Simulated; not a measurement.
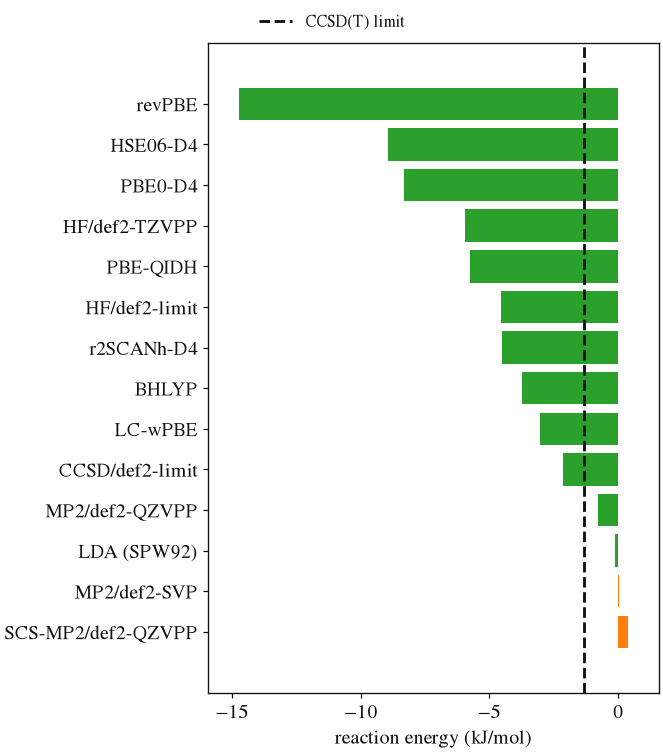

Electronic reaction energy of C₃H₈OSi (CC[Si]OC) [singlet] + HCl (Cl) → C₂H₅ClSi (CC[Si]Cl) [singlet] + CH₄O (CO) (SMILES in brackets) at several levels (functionals in def2-TZVPP unless a basis is named), isolated molecules at PBE0-D4 triple-zeta geometries, minima by their frequencies, no zero-point or thermal terms. The line is frozen-core CCSD(T) at the basis limit (MP2 extrapolated from triple and quadruple zeta, plus CCSD(T) less MP2 in a smaller set). PBE-QIDH holds a correlation term that converges slowly with the basis, so part of the distance to the limit is basis error. No dispersion term is added to revPBE, PBE-QIDH, BHLYP and LC-wPBE. The distance of MP2/def2-QZVPP, MP2/def2-SVP and SCS-MP2/def2-QZVPP to the limit includes basis error. The limit lies 5.1 kJ/mol from CCSD(T)/def2-TZVPP, so the line itself is uncertain by a part of that.

What do zero-point energy and temperature add?

Zero-point change 8.0 kJ/mol; at 298.15 K and 1 bar the CCSD(T) limit plus thermal terms gives an enthalpy of reaction of 5.1 and a free energy of −4.0 kJ/mol (harmonic PBE0-D4 modes, ideal gas).

Give the values.

```tsv
level	kJ/mol	less CCSD(T) limit
revPBE	−14.7	−13.4
HSE06-D4	−8.9	−7.6
PBE0-D4	−8.3	−7.0
HF/def2-TZVPP	−6.0	−4.6
PBE-QIDH	−5.7	−4.4
HF/def2-limit	−4.5	−3.2
r2SCANh-D4	−4.5	−3.2
BHLYP	−3.7	−2.4
LC-wPBE	−3.0	−1.7
CCSD/def2-limit	−2.1	−0.8
MP2/def2-QZVPP	−0.8	0.6
LDA (SPW92)	−0.1	1.2
MP2/def2-SVP	0.1	1.4
SCS-MP2/def2-QZVPP	0.4	1.7
CCSD(T) limit	−1.3	0.0
```

Known limits of this run: one conformer of each flexible molecule.
